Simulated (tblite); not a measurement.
Run report: C₅H₁₁GeO (charge −1), geometry relaxation

- system: C₅H₁₁GeO, charge −1
- method: GFN2-xTB geometry optimisation, gas phase (tblite 0.8.0)

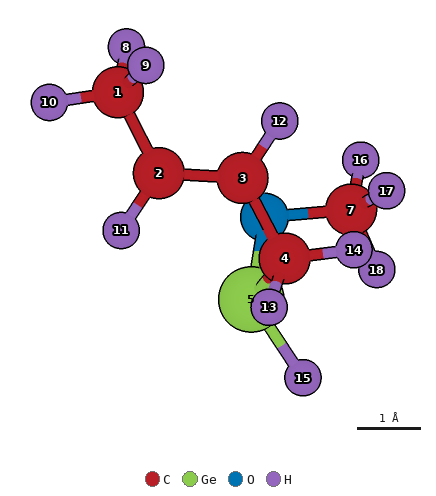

Figure 1. The input geometry (ball-and-stick view, seen at a tilt; atoms are numbered from 1 in the order of the input). Sticks mark near contacts. Bond lengths as drawn: C–C 1.36 to 1.48 Å, C–Ge 1.95 Å, C–H 1.08 to 1.13 Å, C–O 1.41 Å, Ge–H 1.54 Å and Ge–O 1.81 Å.

**Key numbers**

| quantity | value |
| --- | --- |
| outcome | converged |
| total energy | −612.4226 eV |
| hardware | 1 CPU thread, shared host |
| wall time | 2.3 s |
| peak memory | 0.18 GiB |

**Input file**
```
{"job": {"xc": "GFN2-xTB", "basis": "xTB", "kind": "relax"}, "charge": -1, "multiplicity": 1}
C     -2.903000     0.955300    -0.700000
C     -1.967200     0.008300    -0.053900
C     -0.832300     0.438200     0.549300
C      0.111300    -0.494800     1.207800
Ge     1.030400    -1.604900    -0.099300
O      1.747700    -0.563600    -1.391100
C      2.893100     0.057200    -0.853200
H     -2.389300     1.508800    -1.512800
H     -3.288300     1.682500     0.049100
H     -3.774000     0.397700    -1.122200
H     -2.196800    -1.059800    -0.056000
H     -0.625600     1.502900     0.569200
H     -0.436600    -1.152600     1.942800
H      0.875900     0.079400     1.775500
H      2.118800    -2.454700     0.584400
H      3.348900     0.692700    -1.620300
H      2.627200     0.718500     0.007800
H      3.651000    -0.704700    -0.544100
```

The first line tells a small driver script what to run in tblite; the rest is the geometry in Å.

Launched with:
```bash
OMP_NUM_THREADS=1 python <driver script> task.json out
```

**Output**
```
step      E/eV     max force
  0    -610.63988    6.608
  1    -611.46027    4.478
  2    -612.03778    1.619
  3    -612.15685    0.904
  4    -612.19227    0.460
  5    -612.20882    0.336
  6    -612.21858    0.267
  7    -612.22556    0.221
  8    -612.23109    0.177
  9    -612.23518    0.150
 10    -612.23807    0.140
 11    -612.24114    0.144
 12    -612.24390    0.143
 13    -612.24701    0.143
 14    -612.25077    0.169
 15    -612.25552    0.204
 16    -612.26075    0.184
 17    -612.26563    0.191
 18    -612.26934    0.188
 19    -612.27209    0.141
 20    -612.27455    0.110
 21    -612.27704    0.150
 22    -612.27986    0.168
 23    -612.28343    0.178
 24    -612.28799    0.200
 25    -612.29377    0.230
 26    -612.30089    0.249
 27    -612.30934    0.241
 28    -612.31859    0.214
 29    -612.32671    0.158
 30    -612.33262    0.169
 31    -612.33812    0.200
 32    -612.33545    0.496
 33    -612.34803    0.184
 34    -612.35166    0.184
 35    -612.35837    0.140
 36    -612.36052    0.134
 37    -612.36869    0.123
 38    -612.37168    0.116
 39    -612.37471    0.123
 40    -612.37744    0.175
 41    -612.38062    0.146
 42    -612.38368    0.106
 43    -612.38548    0.097
 44    -612.38665    0.091
 45    -612.38837    0.085
 46    -612.38975    0.095
 47    -612.39112    0.087
 48    -612.39238    0.079
 49    -612.39355    0.088
 50    -612.39448    0.076
 51    -612.39547    0.067
 52    -612.39652    0.054
 53    -612.39727    0.047
 54    -612.39770    0.045
 55    -612.39805    0.040
 56    -612.39854    0.044
 57    -612.39926    0.055
 58    -612.40013    0.071
 59    -612.40102    0.076
 60    -612.40190    0.074
 61    -612.40282    0.068
 62    -612.40374    0.064
 63    -612.40447    0.064
 64    -612.40498    0.055
 65    -612.40546    0.053
 66    -612.40595    0.041
 67    -612.40637    0.041
 68    -612.40668    0.035
 69    -612.40697    0.038
 70    -612.40731    0.041
 71    -612.40767    0.035
 72    -612.40796    0.040
 73    -612.40820    0.040
 74    -612.40852    0.036
 75    -612.40900    0.046
 76    -612.40965    0.050
 77    -612.41033    0.062
 78    -612.41086    0.065
 79    -612.41127    0.064
 80    -612.41164    0.044
 81    -612.41197    0.040
 82    -612.41223    0.043
 83    -612.41253    0.051
 84    -612.41308    0.058
 85    -612.41395    0.074
 86    -612.41510    0.073
 87    -612.41613    0.059
 88    -612.41676    0.052
 89    -612.41718    0.093
 90    -612.41769    0.079
 91    -612.41824    0.049
 92    -612.41884    0.045
 93    -612.41912    0.046
 94    -612.41985    0.053
 95    -612.42041    0.042
 96    -612.42086    0.036
 97    -612.42110    0.032
 98    -612.42127    0.029
 99    -612.42139    0.023
100    -612.42147    0.022
101    -612.42152    0.021
102    -612.42157    0.014
103    -612.42160    0.013
104    -612.42163    0.010
105    -612.42166    0.014
106    -612.42169    0.015
107    -612.42171    0.012
108    -612.42174    0.009
109    -612.42175    0.012
110    -612.42177    0.010
111    -612.42179    0.010
112    -612.42182    0.013
113    -612.42185    0.012
114    -612.42189    0.018
115    -612.42192    0.014
116    -612.42195    0.014
117    -612.42198    0.015
118    -612.42201    0.013
119    -612.42204    0.011
120    -612.42207    0.009
121    -612.42209    0.009
122    -612.42212    0.010
123    -612.42214    0.011
124    -612.42215    0.012
125    -612.42217    0.013
126    -612.42218    0.010
127    -612.42220    0.012
128    -612.42222    0.012
129    -612.42225    0.011
130    -612.42226    0.009
131    -612.42227    0.007
132    -612.42228    0.009
133    -612.42229    0.007
134    -612.42230    0.005
135    -612.42230    0.004
136    -612.42230    0.004
137    -612.42230    0.004
138    -612.42231    0.004
139    -612.42231    0.005
140    -612.42231    0.003
141    -612.42231    0.003
142    -612.42232    0.003
143    -612.42232    0.004
144    -612.42232    0.004
145    -612.42232    0.004
146    -612.42233    0.005
147    -612.42233    0.007
148    -612.42234    0.010
149    -612.42235    0.012
150    -612.42236    0.011
151    -612.42237    0.009
152    -612.42238    0.009
153    -612.42240    0.009
154    -612.42242    0.010
155    -612.42244    0.009
156    -612.42246    0.008
157    -612.42247    0.007
158    -612.42247    0.007
159    -612.42248    0.006
160    -612.42249    0.006
161    -612.42249    0.005
162    -612.42250    0.005
163    -612.42250    0.005
164    -612.42251    0.005
165    -612.42251    0.005
166    -612.42252    0.005
167    -612.42252    0.005
168    -612.42252    0.005
169    -612.42253    0.005
170    -612.42253    0.009
171    -612.42254    0.010
172    -612.42254    0.008
173    -612.42255    0.005
174    -612.42255    0.005
175    -612.42256    0.004
176    -612.42256    0.004
177    -612.42256    0.005
178    -612.42256    0.005
179    -612.42257    0.007
180    -612.42257    0.007
181    -612.42258    0.007
182    -612.42258    0.005
183    -612.42258    0.004
184    -612.42258    0.003
```

**Trajectory as extended XYZ (Å, eV, eV/Å), 12 frames, from step=0 to step=184**
```
18
Properties=species:S:1:pos:R:3:forces:R:3 step=0 energy=-610.63988
C    -2.9030    0.9553   -0.7000   -0.8790   0.1810  -0.4450
C    -1.9672    0.0083   -0.0539    1.3260  -0.1830   0.8750
C    -0.8323    0.4382    0.5493   -0.6470  -1.1100   0.1120
C     0.1113   -0.4948    1.2078   -0.2240   2.0320   2.2050
Ge    1.0304   -1.6049   -0.0993   -4.1210  -3.9610  -3.3160
O     1.7477   -0.5636   -1.3911    2.3090   1.3810   0.7810
C     2.8931    0.0572   -0.8532   -0.4880  -0.0560  -0.3690
H    -2.3893    1.5088   -1.5128   -0.4430  -0.1700   0.3650
H    -3.2883    1.6825    0.0491    0.1150  -0.2220  -0.5280
H    -3.7740    0.3977   -1.1222    0.5730   0.5750   0.1760
H    -2.1968   -1.0598   -0.0560    0.1270   0.4430  -0.0370
H    -0.6256    1.5029    0.5692    0.1640  -0.0350  -0.1440
H    -0.4366   -1.1526    1.9428    0.6340   0.4530  -0.7700
H     0.8759    0.0794    1.7755   -0.5310   0.0520   0.2510
H     2.1188   -2.4547    0.5844    1.9560   0.2860   1.3060
H     3.3489    0.6927   -1.6203    0.1810   0.1760  -0.1040
H     2.6272    0.7185    0.0078    0.3430  -0.4250  -0.3520
H     3.6510   -0.7047   -0.5441   -0.3950   0.5820  -0.0050
18
Properties=species:S:1:pos:R:3:forces:R:3 step=16 energy=-612.26075
C    -2.9351    0.9722   -0.7075    0.0760  -0.0490   0.0660
C    -1.9883    0.0432    0.0115   -0.0090   0.0280   0.0890
C    -0.8525    0.4227    0.6118    0.0630  -0.0420  -0.1200
C     0.1050   -0.4874    1.2303   -0.0560   0.0410  -0.0990
Ge    0.7976   -1.7930   -0.3535    0.0270  -0.0530  -0.0010
O     1.8225   -0.5655   -1.3741    0.0230  -0.0450   0.0100
C     2.9145    0.0855   -0.8494    0.0290   0.0230   0.0250
H    -2.4292    1.5080   -1.5155   -0.0020  -0.0280   0.0420
H    -3.3525    1.7244   -0.0289    0.0090  -0.0300  -0.0190
H    -3.7649    0.4126   -1.1408    0.0330   0.0370   0.0140
H    -2.2671   -1.0065    0.0387   -0.0150   0.1160   0.0490
H    -0.5543    1.4715    0.5328   -0.0550  -0.1360  -0.0180
H    -0.3619   -1.2019    1.9136    0.0380   0.0980  -0.0390
H     0.9199    0.0313    1.7362   -0.1040  -0.0580   0.0270
H     2.2545   -2.4287    0.7517   -0.0490   0.0230  -0.0180
H     3.3652    0.7184   -1.6397   -0.0030  -0.0560   0.1750
H     2.6451    0.7287    0.0046    0.0520   0.0010  -0.1230
H     3.6729   -0.6290   -0.4886   -0.0560   0.1300  -0.0570
18
Properties=species:S:1:pos:R:3:forces:R:3 step=33 energy=-612.34803
C    -2.9664    1.0149   -0.6375    0.0030   0.0460   0.0080
C    -2.1224    0.0979    0.1944    0.0590  -0.0550  -0.0970
C    -0.8341    0.3340    0.4584    0.1780  -0.0280   0.0390
C     0.0890   -0.5908    1.0733    0.0180  -0.1030  -0.0010
Ge    0.9257   -1.8948   -0.4419    0.0320  -0.0390  -0.0030
O     2.0450   -0.6857   -1.3984    0.0280   0.0430   0.0880
C     2.9599    0.1571   -0.8139    0.1080   0.1000   0.0260
H    -2.3426    1.5085   -1.3801   -0.0290   0.0900  -0.0600
H    -3.4425    1.7906   -0.0333   -0.1000   0.0960   0.0710
H    -3.7539    0.4719   -1.1561   -0.0440  -0.0610  -0.0370
H    -2.5768   -0.8249    0.5283   -0.0640  -0.0200   0.0470
H    -0.4012    1.2643    0.1020    0.0050   0.0360  -0.0890
H    -0.4133   -1.3072    1.7225    0.0250   0.0000   0.0950
H     0.9210   -0.1268    1.5970   -0.0730   0.0520  -0.0020
H     2.1962   -2.4304    0.8856    0.0400  -0.0390  -0.0310
H     3.4384    0.7770   -1.5975   -0.0640  -0.0370   0.0660
H     2.5067    0.8417   -0.0773    0.0040  -0.0720  -0.0930
H     3.7625   -0.3909   -0.2923   -0.1240  -0.0080  -0.0280
18
Properties=species:S:1:pos:R:3:forces:R:3 step=50 energy=-612.39448
C    -2.9960    1.0676   -0.5941    0.0050  -0.0270  -0.0280
C    -2.1357    0.1494    0.2216    0.0010  -0.0270   0.0140
C    -0.8052    0.2369    0.3083    0.0320   0.0540  -0.0290
C     0.0855   -0.6767    0.9930    0.0140   0.0270  -0.0060
Ge    1.0271   -1.9930   -0.4432    0.0220  -0.0170  -0.0290
O     2.1185   -0.7185   -1.3500    0.0040   0.0060  -0.0260
C     2.9564    0.2005   -0.7630   -0.0140  -0.0130   0.0090
H    -2.3869    1.6304   -1.2989    0.0120   0.0720   0.0220
H    -3.5451    1.7787    0.0353    0.0160  -0.0220  -0.0170
H    -3.7325    0.4988   -1.1649   -0.0510  -0.0030  -0.0210
H    -2.6661   -0.6308    0.7572    0.0300   0.0060   0.0220
H    -0.3087    1.0324   -0.2459   -0.0570  -0.0190   0.0110
H    -0.4348   -1.3106    1.7116    0.0050  -0.0170   0.0090
H     0.9074   -0.1623    1.4836    0.0490  -0.0090   0.0170
H     2.2942   -2.5129    0.9004   -0.0060   0.0260   0.0100
H     3.4666    0.7866   -1.5497   -0.0220  -0.0410   0.0240
H     2.4164    0.9125   -0.1209    0.0180  -0.0120   0.0120
H     3.7300   -0.2826   -0.1472   -0.0590   0.0170   0.0060
18
Properties=species:S:1:pos:R:3:forces:R:3 step=66 energy=-612.40595
C    -2.9939    1.0680   -0.5823   -0.0100  -0.0030   0.0050
C    -2.1116    0.1550    0.2149   -0.0310   0.0220   0.0140
C    -0.7799    0.2388    0.2644    0.0030  -0.0030   0.0160
C     0.1165   -0.6647    0.9556    0.0240  -0.0130  -0.0170
Ge    1.0390   -2.0165   -0.4488   -0.0020   0.0040  -0.0050
O     2.0905   -0.7285   -1.3761    0.0380   0.0070   0.0040
C     2.9056    0.1762   -0.7370    0.0180   0.0090   0.0000
H    -2.3982    1.7136   -1.2258    0.0110   0.0010   0.0060
H    -3.5973    1.7040    0.0747   -0.0270   0.0160  -0.0050
H    -3.6864    0.5011   -1.2100    0.0010  -0.0060  -0.0180
H    -2.6281   -0.6016    0.7945   -0.0050  -0.0310  -0.0010
H    -0.2983    1.0150   -0.3256    0.0040   0.0010   0.0090
H    -0.3915   -1.2835    1.6963   -0.0240   0.0230   0.0100
H     0.9524   -0.1494    1.4200    0.0240   0.0070   0.0230
H     2.3287   -2.4494    0.9065    0.0040  -0.0050  -0.0210
H     3.4843    0.7438   -1.4867   -0.0020  -0.0210  -0.0140
H     2.3415    0.9066   -0.1372    0.0020  -0.0200  -0.0180
H     3.6179   -0.3220   -0.0645   -0.0300   0.0120   0.0130
18
Properties=species:S:1:pos:R:3:forces:R:3 step=83 energy=-612.41253
C    -2.9977    1.0632   -0.5784    0.0020  -0.0020   0.0090
C    -2.1104    0.1617    0.2280   -0.0230   0.0060  -0.0080
C    -0.7793    0.2630    0.2873    0.0160   0.0160   0.0160
C     0.1299   -0.6404    0.9617    0.0220  -0.0150  -0.0200
Ge    1.0262   -2.0114   -0.4585   -0.0040  -0.0010  -0.0060
O     2.1074   -0.7615   -1.3967   -0.0020   0.0370  -0.0150
C     2.8957    0.1563   -0.7420   -0.0030   0.0040   0.0120
H    -2.4023    1.7620   -1.1646    0.0080  -0.0080   0.0030
H    -3.6669    1.6446    0.0654   -0.0180  -0.0080   0.0030
H    -3.6254    0.4874   -1.2654    0.0130   0.0130   0.0080
H    -2.6195   -0.6179    0.7835    0.0010  -0.0220  -0.0090
H    -0.3097    1.0647   -0.2781    0.0110  -0.0110  -0.0200
H    -0.3681   -1.2568    1.7107   -0.0120  -0.0130   0.0040
H     0.9765   -0.1296    1.4120    0.0080   0.0170   0.0210
H     2.3550   -2.4513    0.8518   -0.0250  -0.0070   0.0260
H     3.5468    0.6723   -1.4703   -0.0210  -0.0420   0.0210
H     2.2997    0.9243   -0.2263    0.0280   0.0190  -0.0280
H     3.5334   -0.3243    0.0130   -0.0050   0.0160  -0.0160
18
Properties=species:S:1:pos:R:3:forces:R:3 step=100 energy=-612.42147
C    -2.9948    1.0474   -0.5671    0.0040  -0.0050   0.0040
C    -2.0958    0.1495    0.2290   -0.0100   0.0020   0.0100
C    -0.7699    0.2894    0.3203   -0.0010  -0.0040  -0.0120
C     0.1472   -0.6173    0.9801   -0.0030   0.0120   0.0010
Ge    0.9829   -1.9852   -0.4693   -0.0050  -0.0200  -0.0070
O     2.0784   -0.7487   -1.4106    0.0050   0.0060   0.0140
C     2.8910    0.1565   -0.7682    0.0040   0.0030   0.0060
H    -2.4159    1.8369   -1.0443   -0.0020   0.0070  -0.0030
H    -3.7568    1.5146    0.0662    0.0020  -0.0030  -0.0020
H    -3.5192    0.4896   -1.3492    0.0010   0.0040   0.0090
H    -2.5867   -0.6693    0.7436   -0.0100  -0.0030  -0.0080
H    -0.3098    1.1165   -0.2158   -0.0010   0.0000   0.0010
H    -0.3448   -1.2392    1.7289    0.0030  -0.0070  -0.0050
H     0.9975   -0.1079    1.4263    0.0080   0.0020   0.0020
H     2.2937   -2.4890    0.8425    0.0010   0.0130   0.0000
H     3.6747    0.5056   -1.4619    0.0050  -0.0060  -0.0070
H     2.3363    1.0439   -0.4243   -0.0030  -0.0020  -0.0040
H     3.3832   -0.2868    0.1069   -0.0010  -0.0010   0.0010
18
Properties=species:S:1:pos:R:3:forces:R:3 step=117 energy=-612.42198
C    -2.9999    1.0516   -0.5600    0.0020  -0.0030   0.0050
C    -2.1024    0.1503    0.2343   -0.0050  -0.0040  -0.0050
C    -0.7754    0.2848    0.3173    0.0050   0.0030  -0.0080
C     0.1463   -0.6210    0.9710    0.0010  -0.0010  -0.0050
Ge    0.9916   -1.9915   -0.4717    0.0030   0.0010   0.0080
O     2.0884   -0.7551   -1.4094    0.0020   0.0010   0.0010
C     2.8968    0.1555   -0.7694    0.0030  -0.0040   0.0000
H    -2.4231    1.8526   -1.0205    0.0020   0.0020  -0.0020
H    -3.7730    1.5039    0.0700   -0.0030   0.0020   0.0100
H    -3.5115    0.5010   -1.3556    0.0010  -0.0050   0.0030
H    -2.5937   -0.6691    0.7471   -0.0140  -0.0030  -0.0040
H    -0.3180    1.1128   -0.2196    0.0070   0.0050  -0.0020
H    -0.3385   -1.2473    1.7208   -0.0070   0.0030   0.0020
H     0.9985   -0.1104    1.4126    0.0000   0.0020   0.0040
H     2.2971   -2.4739    0.8532    0.0000   0.0010  -0.0040
H     3.7017    0.4758   -1.4526    0.0050   0.0050  -0.0020
H     2.3444    1.0579   -0.4623    0.0010  -0.0010  -0.0040
H     3.3620   -0.2716    0.1280   -0.0020  -0.0030   0.0010
18
Properties=species:S:1:pos:R:3:forces:R:3 step=133 energy=-612.42229
C    -3.0069    1.0544   -0.5551   -0.0020   0.0000   0.0010
C    -2.1069    0.1446    0.2260    0.0000   0.0040   0.0020
C    -0.7803    0.2830    0.3119    0.0010  -0.0040  -0.0020
C     0.1418   -0.6218    0.9667    0.0000   0.0010   0.0010
Ge    1.0014   -1.9928   -0.4670   -0.0010  -0.0010  -0.0010
O     2.0972   -0.7583   -1.4090    0.0020   0.0010   0.0030
C     2.9075    0.1522   -0.7711   -0.0010  -0.0010   0.0000
H    -2.4303    1.8536   -1.0192    0.0020   0.0010  -0.0020
H    -3.7685    1.5094    0.0870   -0.0060   0.0020   0.0030
H    -3.5319    0.5102   -1.3459   -0.0030  -0.0040  -0.0010
H    -2.5988   -0.6785    0.7327    0.0020   0.0000  -0.0020
H    -0.3240    1.1151   -0.2199    0.0010   0.0010   0.0020
H    -0.3465   -1.2494    1.7135    0.0010   0.0010   0.0000
H     0.9888   -0.1081    1.4149    0.0010   0.0000  -0.0020
H     2.3076   -2.4591    0.8618    0.0000  -0.0010   0.0000
H     3.7181    0.4637   -1.4521    0.0010   0.0010   0.0030
H     2.3580    1.0597   -0.4739    0.0030  -0.0010   0.0000
H     3.3650   -0.2715    0.1320   -0.0020   0.0010  -0.0030
18
Properties=species:S:1:pos:R:3:forces:R:3 step=150 energy=-612.42236
C    -3.0120    1.0540   -0.5534    0.0010  -0.0030   0.0010
C    -2.1079    0.1457    0.2251    0.0030   0.0010   0.0010
C    -0.7812    0.2855    0.3100    0.0010  -0.0020   0.0010
C     0.1425   -0.6194    0.9631   -0.0030  -0.0010  -0.0020
Ge    1.0023   -1.9915   -0.4700   -0.0040   0.0000   0.0000
O     2.1019   -0.7578   -1.4090    0.0030   0.0030   0.0050
C     2.9125    0.1509   -0.7690    0.0020  -0.0010   0.0010
H    -2.4390    1.8516   -1.0245    0.0050  -0.0010   0.0030
H    -3.7697    1.5112    0.0921   -0.0010   0.0000   0.0000
H    -3.5421    0.5067   -1.3388   -0.0030  -0.0020   0.0000
H    -2.5977   -0.6798    0.7300    0.0030   0.0020   0.0010
H    -0.3262    1.1194   -0.2201    0.0010   0.0000   0.0000
H    -0.3447   -1.2475    1.7104    0.0030   0.0030  -0.0020
H     0.9914   -0.1072    1.4097   -0.0100   0.0030  -0.0040
H     2.3037   -2.4622    0.8631   -0.0010   0.0010  -0.0030
H     3.7264    0.4598   -1.4470    0.0030   0.0000  -0.0020
H     2.3650    1.0605   -0.4744    0.0000  -0.0040   0.0010
H     3.3659   -0.2737    0.1357   -0.0030   0.0020  -0.0010
18
Properties=species:S:1:pos:R:3:forces:R:3 step=167 energy=-612.42252
C    -3.0270    1.0510   -0.5449    0.0010  -0.0030   0.0010
C    -2.1128    0.1479    0.2276    0.0020  -0.0020  -0.0020
C    -0.7855    0.2889    0.2962    0.0010  -0.0030   0.0010
C     0.1444   -0.6122    0.9457   -0.0010   0.0020   0.0020
Ge    1.0034   -1.9858   -0.4849    0.0010   0.0010   0.0000
O     2.1247   -0.7588   -1.4080   -0.0010   0.0030   0.0000
C     2.9302    0.1474   -0.7581   -0.0020  -0.0030   0.0000
H    -2.4591    1.8432   -1.0312    0.0020   0.0010   0.0010
H    -3.7738    1.5154    0.1081   -0.0020   0.0020   0.0010
H    -3.5703    0.4982   -1.3171   -0.0020  -0.0020  -0.0020
H    -2.5946   -0.6757    0.7431   -0.0040   0.0030   0.0010
H    -0.3361    1.1198   -0.2433    0.0000   0.0010   0.0010
H    -0.3371   -1.2388    1.6976    0.0020   0.0010  -0.0010
H     0.9930   -0.0951    1.3870   -0.0010   0.0000  -0.0030
H     2.2860   -2.4730    0.8592    0.0000   0.0010   0.0000
H     3.7566    0.4496   -1.4240    0.0010   0.0000   0.0000
H     2.3825    1.0606   -0.4754    0.0030   0.0000   0.0010
H     3.3667   -0.2762    0.1554   -0.0010  -0.0010  -0.0010
18
Properties=species:S:1:pos:R:3:forces:R:3 step=184 energy=-612.42258
C    -3.0330    1.0480   -0.5432    0.0010  -0.0010   0.0000
C    -2.1164    0.1466    0.2284   -0.0010   0.0000   0.0000
C    -0.7892    0.2899    0.2938    0.0000   0.0010  -0.0010
C     0.1453   -0.6072    0.9422   -0.0020   0.0020   0.0000
Ge    1.0010   -1.9791   -0.4916    0.0000   0.0000   0.0000
O     2.1254   -0.7507   -1.4095    0.0000   0.0000   0.0010
C     2.9382    0.1443   -0.7533    0.0010  -0.0010   0.0000
H    -2.4658    1.8370   -1.0356    0.0000   0.0000   0.0010
H    -3.7756    1.5170    0.1116    0.0000  -0.0010  -0.0020
H    -3.5814    0.4930   -1.3105    0.0000   0.0000   0.0010
H    -2.5968   -0.6759    0.7468   -0.0010   0.0010   0.0020
H    -0.3430    1.1203   -0.2490    0.0010   0.0020   0.0010
H    -0.3304   -1.2334    1.6980   -0.0020   0.0010  -0.0020
H     0.9944   -0.0861    1.3778    0.0000  -0.0020   0.0010
H     2.2823   -2.4721    0.8515    0.0010   0.0000  -0.0010
H     3.7699    0.4406   -1.4153    0.0010   0.0000   0.0000
H     2.3993    1.0622   -0.4684    0.0010   0.0000   0.0000
H     3.3670   -0.2879    0.1596    0.0010   0.0000  -0.0010
```

Hardware used: one thread of AMD EPYC. The machine was shared with other jobs.
